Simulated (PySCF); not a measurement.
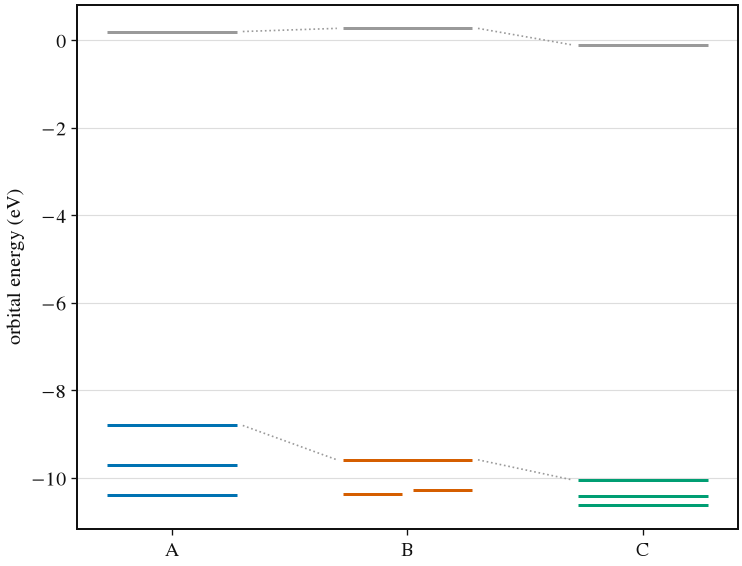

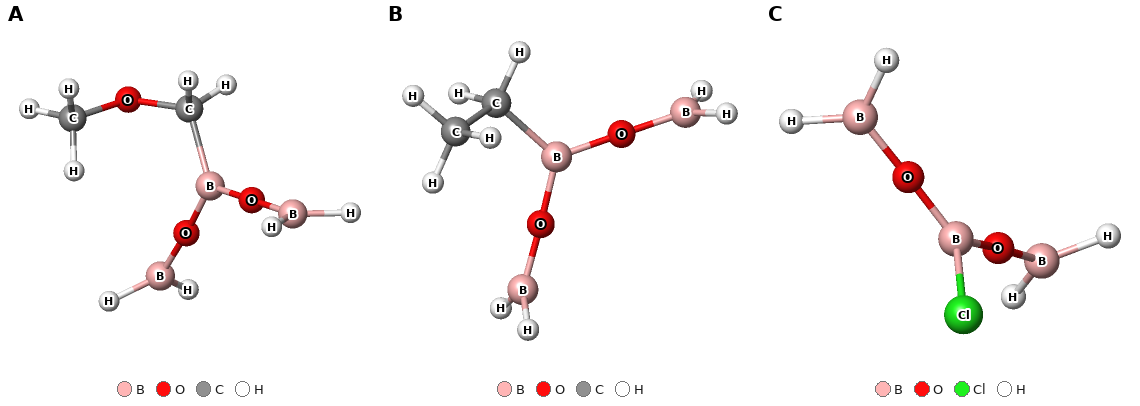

Related molecules: A is C₂H₉B₃O₃, SMILES BOB(COC)OB; B is C₂H₉B₃O₂, SMILES BOB(CC)OB; C is B₃H₄O₂Cl, SMILES BOB(Cl)OB. Frontier orbital energies, CAM-B3LYP/def2-SVPD in PySCF, at a GFN2-xTB geometry (no frequency check); drawn are at most three filled levels and, in grey, the LUMO with any level within 0.03 eV of it; dotted lines join the HOMOs and the LUMOs.

**What does the change do to the frontier levels?**

From A to B the HOMO falls by 0.78 eV and the LUMO rises by 0.07 eV, so the separation goes from 9.00 to 9.86 eV. From A to C the HOMO falls by 1.24 eV and the LUMO falls by 0.30 eV, so the separation goes from 9.00 to 9.94 eV.

Limits of at least one run: empty levels above zero depend strongly on the basis; one conformer of a flexible molecule; the tight-binding geometry is rougher than a DFT one and adds to the error.

Time and hardware: 3 timed runs behind this (TDDFT CAM-B3LYP/def2-SVPD; inputs of 10 to 17 atoms) took 31 to 98 s of wall time each, on one thread of Arm Neoverse N1. The hosts were shared with other jobs, which can slow a run.
